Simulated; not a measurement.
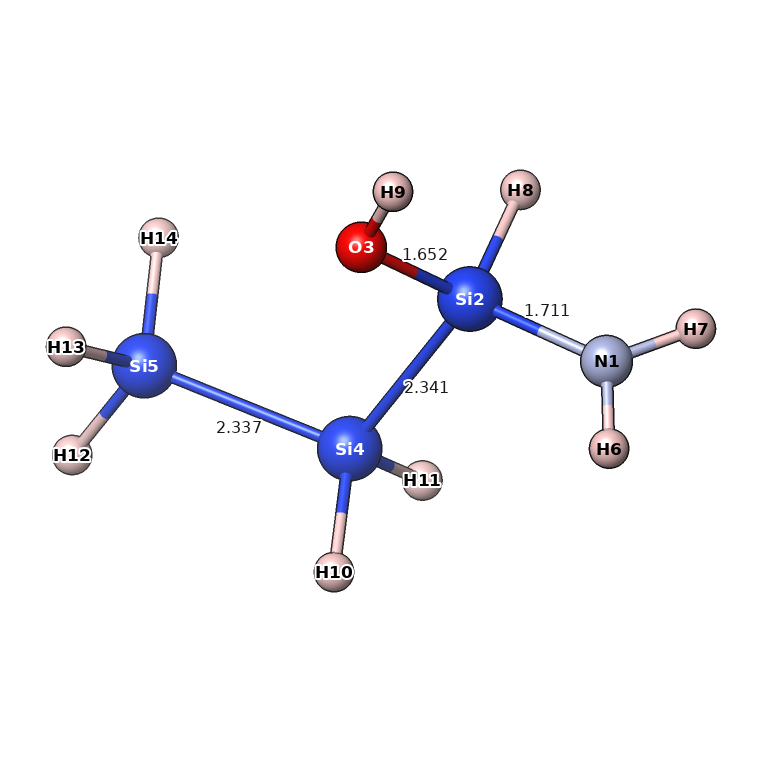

The numbers beside the sticks are distances in Å. Sticks don't show bond order. The computed structure is the end point of a PBE0-D4/def2-TZVP optimisation. No frequency run is at hand to confirm it as a minimum.

Which of the marked bonds are single, double, triple or aromatic?

N1–Si2 single; Si2–O3 single; Si2–Si4 single; Si4–Si5 single.

Give the structure as SMILES.

N[Si@H](O)[SiH2][SiH3]

The PBE0-D4/def2-TZVP relaxation behind this (14 atoms in its input) took 66 s (wall time) on one NVIDIA H100 GPU, with 2 threads of AMD EPYC 7R13. The host and GPU were shared, and the program was a development build.
